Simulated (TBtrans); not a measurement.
# What passes: bithiophenedithiol between two carbon chains

The transmission of bithiophenedithiol between two carbon chains, at zero bias (PBE in SIESTA and TBtrans, DZP basis). The grey steps count the channels that the perfect lead has open at each energy, the most that could pass. The atoms stand where they were built, without relaxation. Both spins are treated alike.

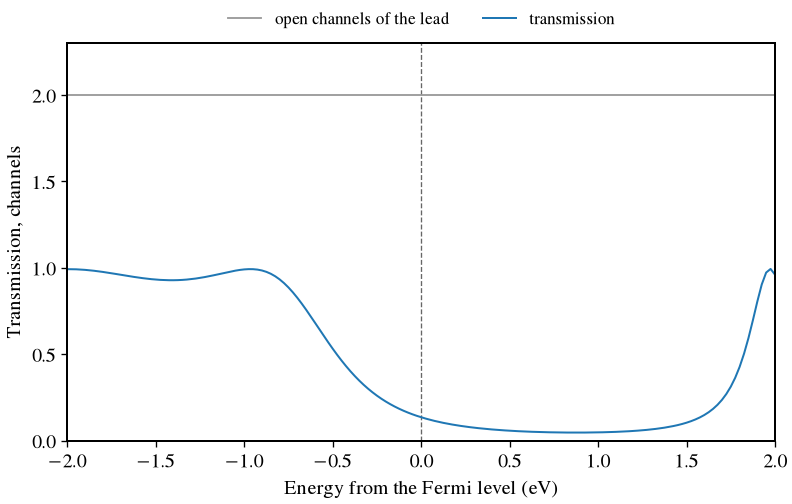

At the Fermi level the lead offers two channels for each spin, of which 0.136 gets through. That makes a conductance of 0.136 G₀ (G₀ = 2e²/h). Within this window the smallest share passes near 0.9 eV: 0.047 of two channels. The leads are straight, evenly spaced chains, which a free chain of such atoms needn't be. Semilocal functionals put molecular levels too close to the Fermi level, which as a rule makes such conductances too large.

Unless a measurement is named, the values are calculated.

Run time: 7.4 s on 1 thread of AMD EPYC 9R45 (Zen 5), shared host (TBtrans, transmission, PBE, HC6S, 32 atoms, k-mesh 1×1×2, basis DZP, transverse mesh 1×1). The earlier runs whose files it reads are not counted.
